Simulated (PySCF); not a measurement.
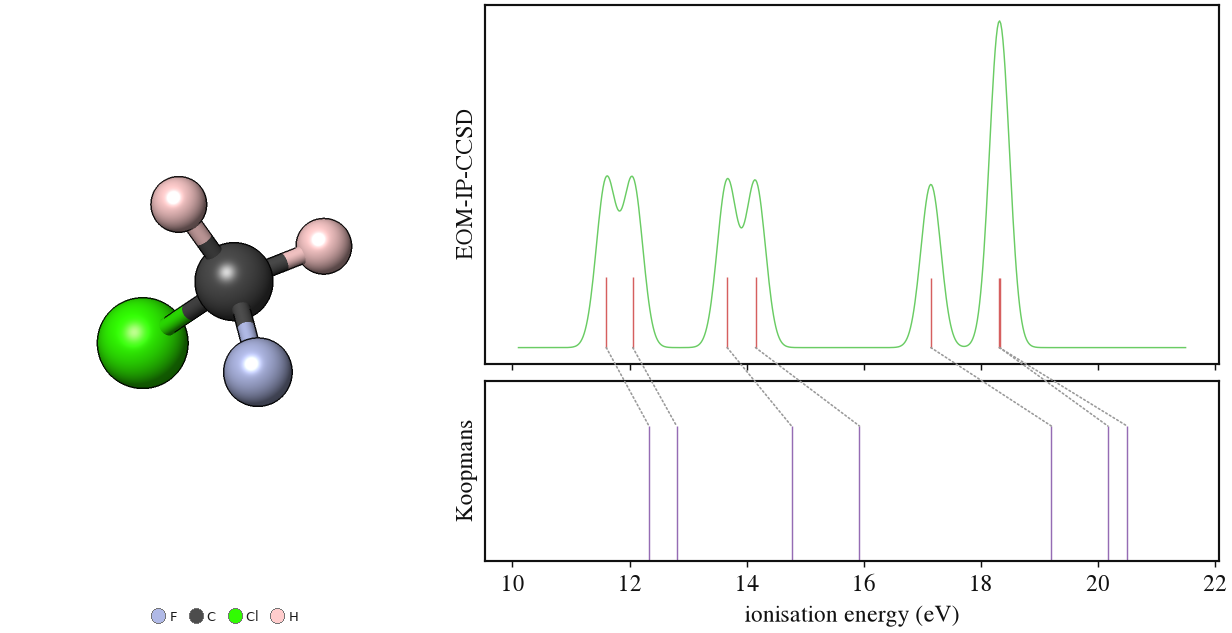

Valence photoelectron lines of CH₂ClF, SMILES FCCl: vertical EOM-IP-CCSD/aug-cc-pVDZ (frozen core, PySCF 2.14.0, at a PBE0-D3(BJ)/def2-SVP geometry (no frequency check); 7 lines, one for each of the 7 highest orbitals, so a line of a deeper orbital can be missing among them) above, Hartree-Fock orbital energies with the sign turned below, non-relativistic; dotted lines join each line to its leading orbital. Stick heights are one-hole weights (summed over degenerate lines), not cross-sections; Gaussian width 0.40 eV.

What is the first vertical ionisation energy, and how far is Koopmans' value off?

11.60 eV from the HOMO; Koopmans gives 12.33 eV, 0.73 eV too high.

Do correlation and relaxation change the order of the lines?

Only among lines under 0.15 eV apart or orbitals under 0.1 eV apart: the order is HOMO, HOMO−1, HOMO−2, HOMO−3, HOMO−4, HOMO−6, HOMO−5.

Known limits of this run: small basis, so the lines can lie some tenths of an eV too low.

Time and hardware: the PySCF run behind this (5 atoms in its input) took 2.4 min (wall time) on one thread of Arm Neoverse V1, with a peak memory of 0.74 GiB. The host was shared with other jobs.
